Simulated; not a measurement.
# Gate voltage at the highest density: 1T-NiO2 bilayer, AA

A layer charged from one gate needs a voltage that grows with the carrier density; the slope is e over the total capacitance.

**Method.** Plane waves with PAW datasets (the program's set soft_2), PBE-D3(BJ); isolated slab, charged sheet 4.5 Å from the outer atoms behind model barriers, atoms held, Fermi-Dirac smearing of 0.02585 eV. The voltage is that of the gate against the layer's Fermi level, from the uncharged case, which has a gap of 1.04 eV.

```tsv
run	added electrons (10¹³ per cm²)	gate voltage (V)
run 1	−1.00	−1.20
run 2	−2.00	−1.94
run 3	−4.00	−3.41
run 4	−7.00	−5.59
run 5	−11.00	?
```

**Question.** What value belongs in the row marked “?”, and how far can the other rows tell?

A least-squares line through the 4 rows shown has slope 0.7314 and intercept −0.4751; no row lies more than 0.01 V off it. The capacitance is 1.602/0.7314 = 2.19 µF/cm², against 1.97 µF/cm² for plates 4.5 Å apart in vacuum; it is the larger, as where the added charge has its centre outside the outer atoms (not examined here). The intercept is mostly the shift of the Fermi level from inside the gap to the band edge. At −11.00 it gives 0.7314 × (−11.00) + (−0.4751) = −8.52 V, beyond the rows fitted. Rounding and scatter of the rows alone allow about ±0.023 V there.

The run itself gives −8.49 V: a miss of +0.03 V, or 0.4 % of the value. The capacitance rises a little towards the highest density.

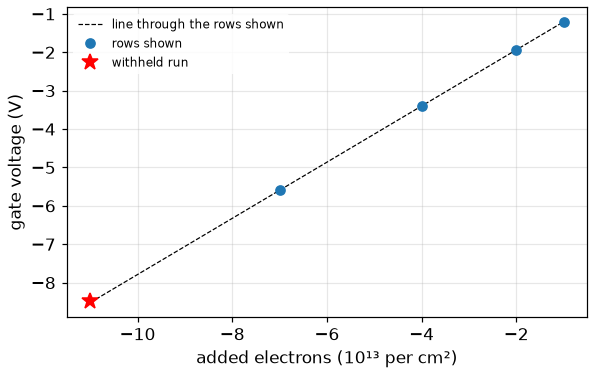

The fit and the withheld run.

**Limits.** The gates are model sheets, not atoms, and low densities sample few k-points.

Wall times in the study that this comes from, which may hold more runs than are used here (PBE-D3(BJ), NiO2, 6 atoms, cutoff 420 eV), all on 4 threads of Intel Xeon Gold 6455B (Sapphire Rapids), shared host:

| run | charge | k-mesh | wall time |
| --- | --- | --- | --- |
| cell relaxation | 0 | 12×12×1 | 29 s |
| SCF, bands and DOS | 0 | 66×66×1 | 2 min |
| SCF | +0.006849 | 66×66×1 | 1.8 min |
| SCF | +0.013698 | 66×66×1 | 2 min |
| SCF | +0.027397 | 66×66×1 | 1.8 min |
| SCF | +0.047944 | 66×66×1 | 2.5 min |
| SCF | +0.075341 | 66×66×1 | 2.6 min |
| SCF, bands and DOS | -0.013698 | 66×66×1 | 2.6 min |
| SCF, bands and DOS | -0.041095 | 66×66×1 | 2.1 min |

[Logs are printed without paths, hosts, clocks, repeated set-up lines and the standing remarks that a program may print on its own settings, such as how far it seeks lower states.]
